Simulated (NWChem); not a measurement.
**Polarizability calculation, with input and output: SnCl2**

System: SnCl2, SMILES [Cl][Sn][Cl].
Method: PBE0/def2-SVP, RKS, core potentials def2-SVP (NWChem 7.3.0).

The geometry comes from this level: PBE0-D4/def2-TZVP.

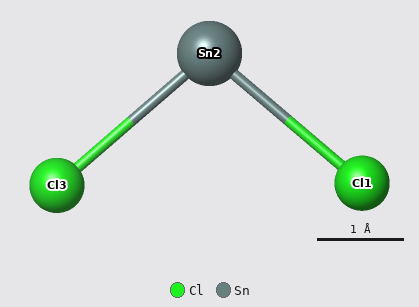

Fig. 1: The structure (ball-and-stick view, seen on its broad side; atoms are numbered from 1 in the order of the input). Sticks mark near contacts. Bond lengths as drawn: Cl–Sn 2.36 Å.

### Input file
```
start cl2sn
title "Cl2Sn"
memory stack 880 mb heap 220 mb global 1100 mb

geometry units bohr noautosym nocenter noautoz
  Cl  2.18112189  2.30678868  1.42863295
  Sn -1.50592275  0.98057889 -0.71167086
  Cl -0.69579716 -3.41001079 -0.74190648
end

basis spherical bse
  * library def2-SVP
end

ecp bse
  Sn library def2-SVP
end

dft
  xc pbe0
  grid fine
  convergence energy 1e-05
  maxiter 100
  mulliken
  print low
end

property
  response 1 0
end

task dft property
```

Run on 1 thread of Intel Xeon (Emerald Rapids), 16 GiB of memory available, shared host.

Launch command:
```bash
nwchem cl2sn.nw > cl2sn.out
```

### What the program printed
```
Northwest Computational Chemistry Package (NWChem) 7.3.0
             --------------------------------------------------------

           Job information
           ---------------

    nwchem branch   = 7.3.0
    use scalapack   = T
    input           = cl2sn.nw
    prefix          = cl2sn.
    data base       = ./cl2sn.db
    status          = startup
    nproc           =        1

           Memory information
           ------------------

    heap     =     28835838 doubles =      220.0 Mbytes
    stack    =    115343355 doubles =      880.0 Mbytes
    global   =    144179200 doubles =     1100.0 Mbytes (distinct from heap & stack)
    total    =    288358393 doubles =     2200.0 Mbytes
    verify   = yes
    hardfail = no

           Directory information
           ---------------------

  0 permanent = .
  0 scratch   = .

                                NWChem Input Module
                                -------------------

                                       Cl2Sn
                                       -----

                             Geometry "geometry" -> ""
                             -------------------------

 Output coordinates in a.u. (scale by  1.000000000 to convert to a.u.)

  No.       Tag          Charge          X              Y              Z
 ---- ---------------- ---------- -------------- -------------- --------------
    1 Cl                  17.0000     2.18112189     2.30678868     1.42863295
    2 Sn                  50.0000    -1.50592275     0.98057889    -0.71167086
    3 Cl                  17.0000    -0.69579716    -3.41001079    -0.74190648

      Atomic Mass
      -----------

      Cl                34.968850
      Sn               117.901800

 Effective nuclear repulsion energy (a.u.)     423.5223518301

            Nuclear Dipole moment (a.u.)
            ----------------------------
        X                 Y               Z
 ---------------- ---------------- ----------------
   -50.0456170900    30.2741686300   -23.9091930100

            XYZ format geometry
            -------------------
     3
 geometry
 Cl                    1.15420008     1.22070009     0.75600005
 Sn                   -0.79690006     0.51890004    -0.37660003
 Cl                   -0.36820003    -1.80450013    -0.39260003

 ==============================================================================
                                internuclear distances
 ------------------------------------------------------------------------------
       center one      |      center two      | atomic units |       a.u.
 ------------------------------------------------------------------------------
    2 Sn               |   1 Cl               |     4.46475  |     4.46475
    3 Cl               |   2 Sn               |     4.46481  |     4.46481
 ------------------------------------------------------------------------------
                         number of included internuclear distances:          2
 ==============================================================================

 ==============================================================================
                                 internuclear angles
 ------------------------------------------------------------------------------
        center 1       |       center 2       |       center 3       |  degrees
 ------------------------------------------------------------------------------
    1 Cl               |   2 Sn               |   3 Cl               |    98.37
 ------------------------------------------------------------------------------
                            number of included internuclear angles:          1
 ==============================================================================

 Summary of "ao basis" -> "" (spherical)
 ------------------------------------------------------------------------------
       Tag                 Description            Shells   Functions and Types
 ---------------- ------------------------------  ------  ---------------------
 *                          def2-SVP                  on all atoms

                 ECP       "ecp basis" -> "" (cartesian)
                -----
  [basis functions not shown]

                              NWChem Property Module
                              ----------------------

                                       Cl2Sn

                                 NWChem DFT Module
                                 -----------------

                                       Cl2Sn

                      Basis "ao basis" -> "ao basis" (spherical)
                      -----
  [basis functions not shown]

 Summary of "ao basis" -> "ao basis" (spherical)
 ------------------------------------------------------------------------------
       Tag                 Description            Shells   Functions and Types
 ---------------- ------------------------------  ------  ---------------------
 Cl                         def2-SVP                 8       18   4s3p1d
 Sn                         def2-SVP                10       26   4s4p2d

  Caching 1-el integrals
   Time after variat. SCF:      0.3

     ---------------------------------------------
      Total Density - Mulliken Population Analysis
     ---------------------------------------------

    Atom       Charge   Shell Charges
 -----------   ------   -------------------------------------------------------
    1 Cl  17    17.61   2.00  1.99  1.24  0.73  5.94  2.20  3.50  0.01
    2 Sn  22    20.79   0.43  1.60  1.22  0.66  2.71  3.28  0.50  0.30  9.77  0.32
    3 Cl  17    17.61   2.00  1.99  1.24  0.73  5.94  2.20  3.50  0.01
   Time prior to 1st pass:      0.3

           Memory utilization after 1st SCF pass:
           Heap Space remaining (MW):        0.00                  12
          Stack Space remaining (MW):      115.34           115342884

   convergence    iter        energy       DeltaE   RMS-Dens  Diis-err    time
 ---------------- ----- ----------------- --------- --------- ---------  ------
 d= 0,ls=0.0,diis     1  -1134.1553358732 -1.34D+03  2.59D-02  3.74D-01     1.1
 d= 0,ls=0.0,diis     2  -1134.0960770876  5.93D-02  1.38D-02  7.19D-01     1.7
 d= 0,ls=0.0,diis     3  -1134.2201284437 -1.24D-01  1.32D-03  7.34D-03     2.4
 d= 0,ls=0.0,diis     4  -1134.2210888665 -9.60D-04  2.72D-04  3.51D-04     3.1
 d= 0,ls=0.0,diis     5  -1134.2211358557 -4.70D-05  6.89D-05  1.40D-05     3.8
  Resetting Diis
 d= 0,ls=0.0,diis     6  -1134.2211379488 -2.09D-06  1.17D-05  4.09D-07     4.5
 d= 0,ls=0.0,diis     7  -1134.2211380164 -6.76D-08  2.69D-06  9.23D-09     5.1

         Total DFT energy =    -1134.221138016436
      One electron energy =    -2067.124742083362
           Coulomb energy =      796.936293723179
    Exchange-Corr. energy =      -74.330664358662
 Nuclear repulsion energy =      210.297974702408

 Numeric. integr. density =       56.000001676328

     Total iterative time =      4.8s

     ---------------------------------------------
      Total Density - Mulliken Population Analysis
     ---------------------------------------------

    Atom       Charge   Shell Charges
 -----------   ------   -------------------------------------------------------
    1 Cl  17    17.32   2.00  1.99  1.25  0.72  5.93  2.11  3.30  0.01
    2 Sn  22    21.36   0.44  1.60  1.43  0.42  2.73  3.27  0.90  0.41  9.73  0.44
    3 Cl  17    17.32   2.00  1.99  1.25  0.72  5.93  2.11  3.30  0.01

     -------------------------------------------
      Total Density - Lowdin Population Analysis
     -------------------------------------------

    Atom       Charge   Shell Charges
 -----------   ------   -------------------------------------------------------
    1 Cl  17    17.13   2.00  1.96  1.06  0.82  5.82  2.25  3.21  0.01
    2 Sn  22    21.74   0.80  1.19  1.12  0.73  2.81  3.01  1.02  0.73  9.47  0.86
    3 Cl  17    17.13   2.00  1.96  1.06  0.82  5.82  2.25  3.21  0.01
 *** CALLING NEW AORESP DRIVER FOR CLOSED AND OPEN SHELLS ***
 Entering AOResponse driver routine

          ****************
          *** RESPONSE ***
          ****************

          -----------------------------------------------
          Solving response equations for perturbing field
          -----------------------------------------------

 number of frequencies:     1
 frequency in a.u.:  0.0000000E+00
 Perturbing field: electric
 Using El. Dipole Length Gauge

 Setting up CPKS with frequency omega =      0.00000000 a.u.

 STATIC response

                                NWChem CPHF Module
                                ------------------

  scftype          =     RHF
  nclosed          =       28
  nopen            =        0
  variables        =      952
  # of vectors     =        3
  tolerance        = 0.10D-03
  level shift      = 0.00D+00
  max iterations   =       50
  max subspace     =       30

 SCF residual:    8.7711363510590878E-005

Iterative solution of linear equations
  No. of variables      952
  No. of equations        3
  Maximum subspace       30
        Iterations       50
       Convergence  1.0D-04
        Start time      5.9

   iter   nsub   residual    time
   ----  ------  --------  ---------
     1      3    4.54D+00       7.4
     2      6    1.00D+00       9.0
     3      9    1.81D-01      10.6
     4     12    4.23D-02      12.1
     5     15    6.22D-03      13.7
     6     18    2.51D-03      15.3
     7     21    1.69D-04      16.8
     8     24    3.47D-05      18.4

 Electric Dipole Response Matrix (nonzero elements):

              1        2        3
    1   52.5037   3.6785   9.6123
    2    3.6785  63.3287   4.9693
    3    9.6123   4.9693  41.2372

 ------------------------------------------
 average:        52.35654 + I       0.00000

 DFT Linear Response polarizability / au
 Frequency  =       0.0000000 / au
 Wavelength = -999999.0000000 / nm
              X              Y              Z
 -----------------------------------------------
 X      52.5037457      3.6785035      9.6122852
 Y       3.6785035     63.3286578      4.9692588
 Z       9.6122852      4.9692588     41.2372096
 -----------------------------------------------
 Eigenvalues =      54.5075933     67.0662860     35.4957338
 Isotropic   =      52.3565377
 Anisotropic =      27.5306313
 -----------------------------------------------

 Magnetic Dipole Response Matrix (nonzero elements):
 Optical rotation tensor Beta

 *** static G'=0. Use GPRIME input with finite omega
 *** or better ORBETA without GPRIME for small or zero freq.

 zero matrix

 ------------------------------------------
 average:         0.00000 + I       0.00000

 Exiting AOResponse driver routine

 Task  times  cpu:       18.4s     wall:       18.4s
 Total times  cpu:       18.5s     wall:       18.5s
```

### Key numbers

```tsv
quantity	value
outcome	converged
total energy	−1134.221138 hartree
wall time	19 s
peak memory	0.12 GiB
```
